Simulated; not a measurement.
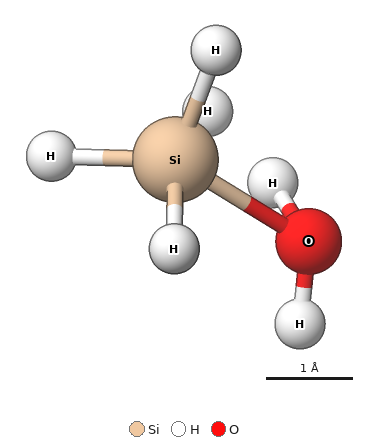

**Figure 1.** The structure as given in the input (ball-and-stick view, seen at a tilt). Bond lengths as drawn: H–O 0.98 to 1.15 Å, H–Si 1.50 to 1.52 Å and O–Si 1.98 Å.

## Run report: SiH₆O, molecular dynamics (part 1 of 3)

The run: molecular dynamics of SiH₆O. Method and program: RKS revPBE-D4/def2-SVPD.

It belongs to a series of runs on one base structure; here: dynamics from the highest image of the converged band.

**The program's output**
```
Engine: dft, aarch64-unknown-linux-gnu
Functional definition: revPBE
  parameter kappa = 1.245
  parameter beta = 0.06672455060314922
  exchange = pbe_x(kappa = kappa, mu = beta*pi^2/3)
  correlation = pbe_c(beta = beta)
797 factors; their error is unknown
mean field evaluation 1: about -10009.5766 eV, gradient 5.0e1 eV
mean field evaluation 2: about -9983.1664 eV, gradient 1.2e2 eV
mean field evaluation 4: about -10014.1871 eV, gradient 3.7e0 eV
mean field evaluation 8: about -10014.2421 eV, gradient 4.2e-2 eV
mean field evaluation 16: about -10014.2205 eV, gradient 1.2e-5 eV
mean field -10014.22050248 eV, -368.0158155835 hartree, gradient 1.2e-5 eV, S^2 0.000000; 0 other end points of the search recorded, 0 dependent functions left out
the calculation of the forces begins
reference -10014.22055226 eV, -368.0158174132 hartree; 14, 14 occupied and 81, 81 virtual orbitals, 797 factors
md step     0: t =     0.00 fs  T =   100.0 K  F+E_penalty+E_count = -10014.57668720 eV  E_kin = 0.077556 eV  conserved = -10014.49913120 eV  (26 SCF iters)
these checks for a lower state are left out or cut short: starts, cluster_reference, orbital_swaps, neighbouring_geometries, increment
797 factors; their error is unknown
mean field -10014.22070115 eV, -368.0158228847 hartree, gradient 1.5e-5 eV, S^2 0.000000; 0 other end points of the search recorded, 0 dependent functions left out
the calculation of the forces begins
reference -10014.22075086 eV, -368.0158247114 hartree; 14, 14 occupied and 81, 81 virtual orbitals, 797 factors
md step     1: t =     0.50 fs  T =    98.7 K  F+E_penalty+E_count = -10014.57565936 eV  E_kin = 0.076540 eV  conserved = -10014.49911972 eV  (29 SCF iters, 3 dispersion substeps)
[... from here on the SCF iterations and repeated set-up lines of each step are left out, up to the last step ...]
md step     2: t =     1.00 fs  T =    94.7 K  F+E_penalty+E_count = -10014.57256079 eV  E_kin = 0.073471 eV  conserved = -10014.49908956 eV  (29 SCF iters, 3 dispersion substeps)
md step     3: t =     1.50 fs  T =    88.7 K  F+E_penalty+E_count = -10014.56786493 eV  E_kin = 0.068818 eV  conserved = -10014.49904670 eV  (29 SCF iters, 3 dispersion substeps)
md step     4: t =     2.00 fs  T =    81.6 K  F+E_penalty+E_count = -10014.56225167 eV  E_kin = 0.063254 eV  conserved = -10014.49899757 eV  (29 SCF iters, 3 dispersion substeps)
md step     5: t =     2.50 fs  T =    74.2 K  F+E_penalty+E_count = -10014.55650043 eV  E_kin = 0.057551 eV  conserved = -10014.49894949 eV  (29 SCF iters, 3 dispersion substeps)
md step     6: t =     3.00 fs  T =    67.6 K  F+E_penalty+E_count = -10014.55137412 eV  E_kin = 0.052465 eV  conserved = -10014.49890941 eV  (29 SCF iters, 3 dispersion substeps)
md step     7: t =     3.50 fs  T =    62.7 K  F+E_penalty+E_count = -10014.54751374 eV  E_kin = 0.048632 eV  conserved = -10014.49888170 eV  (29 SCF iters, 3 dispersion substeps)
md step     8: t =     4.00 fs  T =    59.9 K  F+E_penalty+E_count = -10014.54536197 eV  E_kin = 0.046493 eV  conserved = -10014.49886943 eV  (29 SCF iters, 3 dispersion substeps)
md step     9: t =     4.50 fs  T =    59.6 K  F+E_penalty+E_count = -10014.54511760 eV  E_kin = 0.046244 eV  conserved = -10014.49887315 eV  (29 SCF iters, 3 dispersion substeps)
md step    10: t =     5.00 fs  T =    61.7 K  F+E_penalty+E_count = -10014.54672643 eV  E_kin = 0.047835 eV  conserved = -10014.49889139 eV  (29 SCF iters, 3 dispersion substeps)
md step    11: t =     5.50 fs  T =    65.7 K  F+E_penalty+E_count = -10014.54990463 eV  E_kin = 0.050984 eV  conserved = -10014.49892096 eV  (29 SCF iters, 3 dispersion substeps)
md step    12: t =     6.00 fs  T =    71.2 K  F+E_penalty+E_count = -10014.55418916 eV  E_kin = 0.055232 eV  conserved = -10014.49895713 eV  (29 SCF iters, 3 dispersion substeps)
md step    13: t =     6.50 fs  T =    77.4 K  F+E_penalty+E_count = -10014.55901011 eV  E_kin = 0.060015 eV  conserved = -10014.49899517 eV  (29 SCF iters, 3 dispersion substeps)
md step    14: t =     7.00 fs  T =    83.5 K  F+E_penalty+E_count = -10014.56377404 eV  E_kin = 0.064744 eV  conserved = -10014.49902965 eV  (29 SCF iters, 3 dispersion substeps)
md step    15: t =     7.50 fs  T =    88.8 K  F+E_penalty+E_count = -10014.56795334 eV  E_kin = 0.068899 eV  conserved = -10014.49905434 eV  (29 SCF iters, 3 dispersion substeps)
md step    16: t =     8.00 fs  T =    93.0 K  F+E_penalty+E_count = -10014.57117544 eV  E_kin = 0.072110 eV  conserved = -10014.49906507 eV  (29 SCF iters, 3 dispersion substeps)
md step    17: t =     8.50 fs  T =    95.7 K  F+E_penalty+E_count = -10014.57329467 eV  E_kin = 0.074236 eV  conserved = -10014.49905822 eV  (29 SCF iters, 3 dispersion substeps)
md step    18: t =     9.00 fs  T =    97.2 K  F+E_penalty+E_count = -10014.57444445 eV  E_kin = 0.075411 eV  conserved = -10014.49903347 eV  (27 SCF iters, 3 dispersion substeps)
md step    19: t =     9.50 fs  T =    98.1 K  F+E_penalty+E_count = -10014.57504912 eV  E_kin = 0.076056 eV  conserved = -10014.49899272 eV  (29 SCF iters, 3 dispersion substeps)
md step    20: t =    10.00 fs  T =    99.1 K  F+E_penalty+E_count = -10014.57579136 eV  E_kin = 0.076851 eV  conserved = -10014.49894082 eV  (29 SCF iters, 3 dispersion substeps)
md step    21: t =    10.50 fs  T =   101.4 K  F+E_penalty+E_count = -10014.57752891 eV  E_kin = 0.078643 eV  conserved = -10014.49888570 eV  (29 SCF iters, 3 dispersion substeps)
md step    22: t =    11.00 fs  T =   106.2 K  F+E_penalty+E_count = -10014.58116635 eV  E_kin = 0.082329 eV  conserved = -10014.49883720 eV  (29 SCF iters, 3 dispersion substeps)
md step    23: t =    11.50 fs  T =   114.4 K  F+E_penalty+E_count = -10014.58750054 eV  E_kin = 0.088696 eV  conserved = -10014.49880443 eV  (29 SCF iters, 3 dispersion substeps)
md step    24: t =    12.00 fs  T =   126.7 K  F+E_penalty+E_count = -10014.59707221 eV  E_kin = 0.098277 eV  conserved = -10014.49879474 eV  (28 SCF iters, 3 dispersion substeps)
md step    25: t =    12.50 fs  T =   143.4 K  F+E_penalty+E_count = -10014.61005434 eV  E_kin = 0.111243 eV  conserved = -10014.49881102 eV  (29 SCF iters, 3 dispersion substeps)
md step    26: t =    13.00 fs  T =   164.2 K  F+E_penalty+E_count = -10014.62620991 eV  E_kin = 0.127359 eV  conserved = -10014.49885087 eV  (29 SCF iters, 3 dispersion substeps)
md step    27: t =    13.50 fs  T =   188.3 K  F+E_penalty+E_count = -10014.64493263 eV  E_kin = 0.146026 eV  conserved = -10014.49890703 eV  (29 SCF iters, 3 dispersion substeps)
md step    28: t =    14.00 fs  T =   214.5 K  F+E_penalty+E_count = -10014.66536315 eV  E_kin = 0.166394 eV  conserved = -10014.49896916 eV  (29 SCF iters, 3 dispersion substeps)
md step    29: t =    14.50 fs  T =   241.8 K  F+E_penalty+E_count = -10014.68655198 eV  E_kin = 0.187525 eV  conserved = -10014.49902692 eV  (29 SCF iters, 3 dispersion substeps)
md step    30: t =    15.00 fs  T =   268.9 K  F+E_penalty+E_count = -10014.70762505 eV  E_kin = 0.208553 eV  conserved = -10014.49907217 eV  (29 SCF iters, 3 dispersion substeps)
md step    31: t =    15.50 fs  T =   295.0 K  F+E_penalty+E_count = -10014.72791224 eV  E_kin = 0.228811 eV  conserved = -10014.49910141 eV  (29 SCF iters, 3 dispersion substeps)
md step    32: t =    16.00 fs  T =   319.6 K  F+E_penalty+E_count = -10014.74700969 eV  E_kin = 0.247895 eV  conserved = -10014.49911477 eV  (29 SCF iters, 3 dispersion substeps)
md step    33: t =    16.50 fs  T =   342.5 K  F+E_penalty+E_count = -10014.76477551 eV  E_kin = 0.265660 eV  conserved = -10014.49911503 eV  (29 SCF iters, 3 dispersion substeps)
md step    34: t =    17.00 fs  T =   363.8 K  F+E_penalty+E_count = -10014.78127606 eV  E_kin = 0.282168 eV  conserved = -10014.49910765 eV  (29 SCF iters, 3 dispersion substeps)
md step    35: t =    17.50 fs  T =   383.7 K  F+E_penalty+E_count = -10014.79670639 eV  E_kin = 0.297610 eV  conserved = -10014.49909629 eV  (29 SCF iters, 3 dispersion substeps)
md step    36: t =    18.00 fs  T =   402.6 K  F+E_penalty+E_count = -10014.81132519 eV  E_kin = 0.312242 eV  conserved = -10014.49908318 eV  (28 SCF iters, 3 dispersion substeps)
md step    37: t =    18.50 fs  T =   420.8 K  F+E_penalty+E_count = -10014.82542111 eV  E_kin = 0.326354 eV  conserved = -10014.49906663 eV  (26 SCF iters, 3 dispersion substeps)
md step    38: t =    19.00 fs  T =   438.8 K  F+E_penalty+E_count = -10014.83932742 eV  E_kin = 0.340283 eV  conserved = -10014.49904423 eV  (29 SCF iters, 3 dispersion substeps)
md step    39: t =    19.50 fs  T =   457.0 K  F+E_penalty+E_count = -10014.85346262 eV  E_kin = 0.354450 eV  conserved = -10014.49901309 eV  (29 SCF iters, 3 dispersion substeps)
md step    40: t =    20.00 fs  T =   476.3 K  F+E_penalty+E_count = -10014.86836682 eV  E_kin = 0.369393 eV  conserved = -10014.49897376 eV  (29 SCF iters, 3 dispersion substeps)
md step    41: t =    20.50 fs  T =   497.4 K  F+E_penalty+E_count = -10014.88468277 eV  E_kin = 0.385749 eV  conserved = -10014.49893352 eV  (28 SCF iters, 3 dispersion substeps)
md step    42: t =    21.00 fs  T =   521.1 K  F+E_penalty+E_count = -10014.90304509 eV  E_kin = 0.404140 eV  conserved = -10014.49890499 eV  (28 SCF iters, 3 dispersion substeps)
md step    43: t =    21.50 fs  T =   548.0 K  F+E_penalty+E_count = -10014.92389130 eV  E_kin = 0.424989 eV  conserved = -10014.49890188 eV  (29 SCF iters, 3 dispersion substeps)
md step    44: t =    22.00 fs  T =   578.1 K  F+E_penalty+E_count = -10014.94726108 eV  E_kin = 0.448329 eV  conserved = -10014.49893213 eV  (29 SCF iters, 3 dispersion substeps)
md step    45: t =    22.50 fs  T =   610.8 K  F+E_penalty+E_count = -10014.97268306 eV  E_kin = 0.473690 eV  conserved = -10014.49899272 eV  (28 SCF iters, 3 dispersion substeps)
md step    46: t =    23.00 fs  T =   644.9 K  F+E_penalty+E_count = -10014.99922388 eV  E_kin = 0.500152 eV  conserved = -10014.49907180 eV  (29 SCF iters, 3 dispersion substeps)
md step    47: t =    23.50 fs  T =   678.9 K  F+E_penalty+E_count = -10015.02568769 eV  E_kin = 0.526538 eV  conserved = -10014.49914970 eV  (28 SCF iters, 3 dispersion substeps)
md step    48: t =    24.00 fs  T =   711.3 K  F+E_penalty+E_count = -10015.05090048 eV  E_kin = 0.551689 eV  conserved = -10014.49921140 eV  (29 SCF iters, 3 dispersion substeps)
md step    49: t =    24.50 fs  T =   741.0 K  F+E_penalty+E_count = -10015.07395113 eV  E_kin = 0.574704 eV  conserved = -10014.49924690 eV  (28 SCF iters, 3 dispersion substeps)
md step    50: t =    25.00 fs  T =   767.3 K  F+E_penalty+E_count = -10015.09432972 eV  E_kin = 0.595074 eV  conserved = -10014.49925590 eV  (29 SCF iters, 3 dispersion substeps)
md step    51: t =    25.50 fs  T =   790.0 K  F+E_penalty+E_count = -10015.11193260 eV  E_kin = 0.612689 eV  conserved = -10014.49924362 eV  (29 SCF iters, 3 dispersion substeps)
md step    52: t =    26.00 fs  T =   809.4 K  F+E_penalty+E_count = -10015.12697622 eV  E_kin = 0.627758 eV  conserved = -10014.49921825 eV  (28 SCF iters, 3 dispersion substeps)
md step    53: t =    26.50 fs  T =   826.1 K  F+E_penalty+E_count = -10015.13986941 eV  E_kin = 0.640683 eV  conserved = -10014.49918626 eV  (29 SCF iters, 3 dispersion substeps)
md step    54: t =    27.00 fs  T =   840.6 K  F+E_penalty+E_count = -10015.15110099 eV  E_kin = 0.651948 eV  conserved = -10014.49915292 eV  (29 SCF iters, 3 dispersion substeps)
md step    55: t =    27.50 fs  T =   853.6 K  F+E_penalty+E_count = -10015.16116612 eV  E_kin = 0.662047 eV  conserved = -10014.49911887 eV  (29 SCF iters, 3 dispersion substeps)
md step    56: t =    28.00 fs  T =   865.8 K  F+E_penalty+E_count = -10015.17055276 eV  E_kin = 0.671471 eV  conserved = -10014.49908199 eV  (25 SCF iters, 3 dispersion substeps)
md step    57: t =    28.50 fs  T =   877.7 K  F+E_penalty+E_count = -10015.17977384 eV  E_kin = 0.680734 eV  conserved = -10014.49904004 eV  (28 SCF iters, 3 dispersion substeps)
md step    58: t =    29.00 fs  T =   890.2 K  F+E_penalty+E_count = -10015.18941093 eV  E_kin = 0.690419 eV  conserved = -10014.49899195 eV  (29 SCF iters, 3 dispersion substeps)
md step    59: t =    29.50 fs  T =   904.1 K  F+E_penalty+E_count = -10015.20012784 eV  E_kin = 0.701185 eV  conserved = -10014.49894318 eV  (29 SCF iters, 3 dispersion substeps)
md step    60: t =    30.00 fs  T =   920.2 K  F+E_penalty+E_count = -10015.21259987 eV  E_kin = 0.713696 eV  conserved = -10014.49890397 eV  (28 SCF iters, 3 dispersion substeps)
md step    61: t =    30.50 fs  T =   939.3 K  F+E_penalty+E_count = -10015.22735768 eV  E_kin = 0.728470 eV  conserved = -10014.49888772 eV  (28 SCF iters, 3 dispersion substeps)
md step    62: t =    31.00 fs  T =   961.5 K  F+E_penalty+E_count = -10015.24459041 eV  E_kin = 0.745686 eV  conserved = -10014.49890402 eV  (29 SCF iters, 3 dispersion substeps)
md step    63: t =    31.50 fs  T =   986.5 K  F+E_penalty+E_count = -10015.26401059 eV  E_kin = 0.765058 eV  conserved = -10014.49895243 eV  (28 SCF iters, 3 dispersion substeps)
md step    64: t =    32.00 fs  T =  1013.3 K  F+E_penalty+E_count = -10015.28487349 eV  E_kin = 0.785854 eV  conserved = -10014.49901997 eV  (28 SCF iters, 3 dispersion substeps)
md step    65: t =    32.50 fs  T =  1040.7 K  F+E_penalty+E_count = -10015.30617496 eV  E_kin = 0.807088 eV  conserved = -10014.49908684 eV  (28 SCF iters, 3 dispersion substeps)
md step    66: t =    33.00 fs  T =  1067.4 K  F+E_penalty+E_count = -10015.32695141 eV  E_kin = 0.827817 eV  conserved = -10014.49913434 eV  (28 SCF iters, 3 dispersion substeps)
md step    67: t =    33.50 fs  T =  1092.6 K  F+E_penalty+E_count = -10015.34656043 eV  E_kin = 0.847408 eV  conserved = -10014.49915212 eV  (28 SCF iters, 3 dispersion substeps)
md step    68: t =    34.00 fs  T =  1116.2 K  F+E_penalty+E_count = -10015.36483735 eV  E_kin = 0.865698 eV  conserved = -10014.49913898 eV  (28 SCF iters, 3 dispersion substeps)
md step    69: t =    34.50 fs  T =  1138.5 K  F+E_penalty+E_count = -10015.38209972 eV  E_kin = 0.882997 eV  conserved = -10014.49910237 eV  (29 SCF iters, 3 dispersion substeps)
md step    70: t =    35.00 fs  T =  1160.4 K  F+E_penalty+E_count = -10015.39902499 eV  E_kin = 0.899971 eV  conserved = -10014.49905360 eV  (29 SCF iters, 3 dispersion substeps)
md step    71: t =    35.50 fs  T =  1183.0 K  F+E_penalty+E_count = -10015.41646523 eV  E_kin = 0.917461 eV  conserved = -10014.49900412 eV  (28 SCF iters, 3 dispersion substeps)
md step    72: t =    36.00 fs  T =  1207.2 K  F+E_penalty+E_count = -10015.43525642 eV  E_kin = 0.936294 eV  conserved = -10014.49896289 eV  (28 SCF iters, 3 dispersion substeps)
md step    73: t =    36.50 fs  T =  1234.1 K  F+E_penalty+E_count = -10015.45606411 eV  E_kin = 0.957128 eV  conserved = -10014.49893626 eV  (28 SCF iters, 3 dispersion substeps)
md step    74: t =    37.00 fs  T =  1264.1 K  F+E_penalty+E_count = -10015.47928365 eV  E_kin = 0.980357 eV  conserved = -10014.49892699 eV  (25 SCF iters, 3 dispersion substeps)
md step    75: t =    37.50 fs  T =  1297.2 K  F+E_penalty+E_count = -10015.50500260 eV  E_kin = 1.006068 eV  conserved = -10014.49893464 eV  (28 SCF iters, 3 dispersion substeps)
md step    76: t =    38.00 fs  T =  1333.3 K  F+E_penalty+E_count = -10015.53301553 eV  E_kin = 1.034058 eV  conserved = -10014.49895740 eV  (28 SCF iters, 3 dispersion substeps)
md step    77: t =    38.50 fs  T =  1371.7 K  F+E_penalty+E_count = -10015.56286539 eV  E_kin = 1.063872 eV  conserved = -10014.49899359 eV  (28 SCF iters, 3 dispersion substeps)
md step    78: t =    39.00 fs  T =  1411.7 K  F+E_penalty+E_count = -10015.59388316 eV  E_kin = 1.094840 eV  conserved = -10014.49904313 eV  (28 SCF iters, 3 dispersion substeps)
md step    79: t =    39.50 fs  T =  1452.0 K  F+E_penalty+E_count = -10015.62520821 eV  E_kin = 1.126102 eV  conserved = -10014.49910622 eV  (28 SCF iters, 3 dispersion substeps)
md step    80: t =    40.00 fs  T =  1491.3 K  F+E_penalty+E_count = -10015.65580565 eV  E_kin = 1.156627 eV  conserved = -10014.49917874 eV  (28 SCF iters, 3 dispersion substeps)
md step    81: t =    40.50 fs  T =  1528.3 K  F+E_penalty+E_count = -10015.68453313 eV  E_kin = 1.185282 eV  conserved = -10014.49925153 eV  (28 SCF iters, 3 dispersion substeps)
md step    82: t =    41.00 fs  T =  1561.4 K  F+E_penalty+E_count = -10015.71029131 eV  E_kin = 1.210982 eV  conserved = -10014.49930907 eV  (28 SCF iters, 3 dispersion substeps)
md step    83: t =    41.50 fs  T =  1589.7 K  F+E_penalty+E_count = -10015.73225619 eV  E_kin = 1.232921 eV  conserved = -10014.49933470 eV  (28 SCF iters, 3 dispersion substeps)
md step    84: t =    42.00 fs  T =  1612.8 K  F+E_penalty+E_count = -10015.75012069 eV  E_kin = 1.250802 eV  conserved = -10014.49931870 eV  (28 SCF iters, 3 dispersion substeps)
md step    85: t =    42.50 fs  T =  1631.1 K  F+E_penalty+E_count = -10015.76424067 eV  E_kin = 1.264980 eV  conserved = -10014.49926116 eV  (28 SCF iters, 3 dispersion substeps)
md step    86: t =    43.00 fs  T =  1645.8 K  F+E_penalty+E_count = -10015.77561860 eV  E_kin = 1.276444 eV  conserved = -10014.49917416 eV  (28 SCF iters, 3 dispersion substeps)
md step    87: t =    43.50 fs  T =  1659.0 K  F+E_penalty+E_count = -10015.78570902 eV  E_kin = 1.286632 eV  conserved = -10014.49907673 eV  (28 SCF iters, 3 dispersion substeps)
md step    88: t =    44.00 fs  T =  1672.5 K  F+E_penalty+E_count = -10015.79610550 eV  E_kin = 1.297114 eV  conserved = -10014.49899126 eV  (28 SCF iters, 3 dispersion substeps)
md step    89: t =    44.50 fs  T =  1688.1 K  F+E_penalty+E_count = -10015.80819046 eV  E_kin = 1.309254 eV  conserved = -10014.49893619 eV  (28 SCF iters, 3 dispersion substeps)
md step    90: t =    45.00 fs  T =  1707.1 K  F+E_penalty+E_count = -10015.82284383 eV  E_kin = 1.323922 eV  conserved = -10014.49892219 eV  (28 SCF iters, 3 dispersion substeps)
md step    91: t =    45.50 fs  T =  1729.5 K  F+E_penalty+E_count = -10015.84027826 eV  E_kin = 1.341329 eV  conserved = -10014.49894944 eV  (28 SCF iters, 3 dispersion substeps)
md step    92: t =    46.00 fs  T =  1754.9 K  F+E_penalty+E_count = -10015.86003823 eV  E_kin = 1.361030 eV  conserved = -10014.49900830 eV  (25 SCF iters, 3 dispersion substeps)
md step    93: t =    46.50 fs  T =  1782.0 K  F+E_penalty+E_count = -10015.88115610 eV  E_kin = 1.382074 eV  conserved = -10014.49908233 eV  (28 SCF iters, 3 dispersion substeps)
md step    94: t =    47.00 fs  T =  1809.4 K  F+E_penalty+E_count = -10015.90241459 eV  E_kin = 1.403261 eV  conserved = -10014.49915360 eV  (28 SCF iters, 3 dispersion substeps)
md step    95: t =    47.50 fs  T =  1835.3 K  F+E_penalty+E_count = -10015.92262874 eV  E_kin = 1.423419 eV  conserved = -10014.49920948 eV  (28 SCF iters, 3 dispersion substeps)
md step    96: t =    48.00 fs  T =  1858.8 K  F+E_penalty+E_count = -10015.94084827 eV  E_kin = 1.441602 eV  conserved = -10014.49924642 eV  (28 SCF iters, 3 dispersion substeps)
md step    97: t =    48.50 fs  T =  1878.8 K  F+E_penalty+E_count = -10015.95641896 eV  E_kin = 1.457150 eV  conserved = -10014.49926939 eV  (28 SCF iters, 3 dispersion substeps)
md step    98: t =    49.00 fs  T =  1894.9 K  F+E_penalty+E_count = -10015.96891645 eV  E_kin = 1.469632 eV  conserved = -10014.49928490 eV  (28 SCF iters, 3 dispersion substeps)
md step    99: t =    49.50 fs  T =  1906.7 K  F+E_penalty+E_count = -10015.97805129 eV  E_kin = 1.478756 eV  conserved = -10014.49929493 eV  (28 SCF iters, 3 dispersion substeps)
md step   100: t =    50.00 fs  T =  1913.9 K  F+E_penalty+E_count = -10015.98365477 eV  E_kin = 1.484363 eV  conserved = -10014.49929156 eV  (28 SCF iters, 3 dispersion substeps)
md step   101: t =    50.50 fs  T =  1916.7 K  F+E_penalty+E_count = -10015.98580045 eV  E_kin = 1.486539 eV  conserved = -10014.49926107 eV  (28 SCF iters, 3 dispersion substeps)
md step   102: t =    51.00 fs  T =  1915.8 K  F+E_penalty+E_count = -10015.98499844 eV  E_kin = 1.485803 eV  conserved = -10014.49919514 eV  (27 SCF iters, 3 dispersion substeps)
md step   103: t =    51.50 fs  T =  1912.5 K  F+E_penalty+E_count = -10015.98231857 eV  E_kin = 1.483221 eV  conserved = -10014.49909725 eV  (28 SCF iters, 3 dispersion substeps)
md step   104: t =    52.00 fs  T =  1908.7 K  F+E_penalty+E_count = -10015.97932889 eV  E_kin = 1.480344 eV  conserved = -10014.49898463 eV  (28 SCF iters, 3 dispersion substeps)
md step   105: t =    52.50 fs  T =  1906.9 K  F+E_penalty+E_count = -10015.97782200 eV  E_kin = 1.478938 eV  conserved = -10014.49888360 eV  (28 SCF iters, 3 dispersion substeps)
md step   106: t =    53.00 fs  T =  1909.1 K  F+E_penalty+E_count = -10015.97940568 eV  E_kin = 1.480586 eV  conserved = -10014.49881964 eV  (28 SCF iters, 3 dispersion substeps)
md step   107: t =    53.50 fs  T =  1916.4 K  F+E_penalty+E_count = -10015.98509797 eV  E_kin = 1.486288 eV  conserved = -10014.49880960 eV  (28 SCF iters, 3 dispersion substeps)
md step   108: t =    54.00 fs  T =  1929.2 K  F+E_penalty+E_count = -10015.99505884 eV  E_kin = 1.496203 eV  conserved = -10014.49885603 eV  (28 SCF iters, 3 dispersion substeps)
```

Run time: the revPBE-D4/def2-SVPD dynamics run behind this (8 atoms in its input) needed 3.1 min on 2 threads of Arm Neoverse V2, with a peak memory of 0.14 GiB. The command was `dft run input.yaml --threads 2 --pin off --max-ram 3072MiB --backend cpu --events-out ev --progress --plain --runs-dir out`. The host was shared, so the time is rough. The program was a development build.
